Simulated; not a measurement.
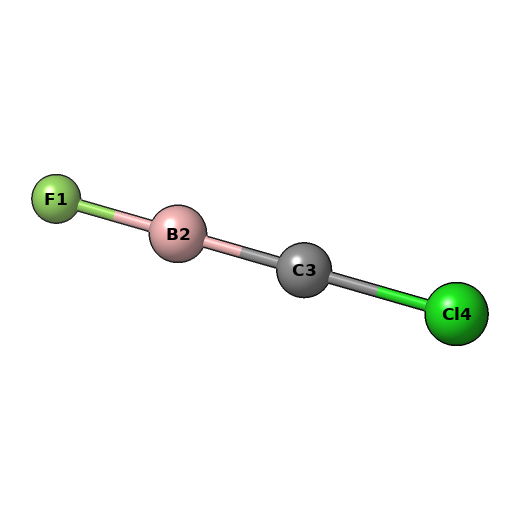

Atoms carry their numbers in the input. State: neutral, doublet. The geometry was computed by an optimisation with PBE0-D4/def2-TZVP. No frequency run is at hand to confirm it as a minimum.

Give these bond angles: F1–B2–C3, B2–C3–Cl4.

| angle | degrees |
| --- | --- |
| F1–B2–C3 | 180.0 |
| B2–C3–Cl4 | 180.0 |

Run time: the PBE0-D4/def2-TZVP relaxation behind this (4 atoms in its input) took 4.4 min (wall time) on 2 threads of Arm Neoverse N1. The host was shared, and the program was a development build.
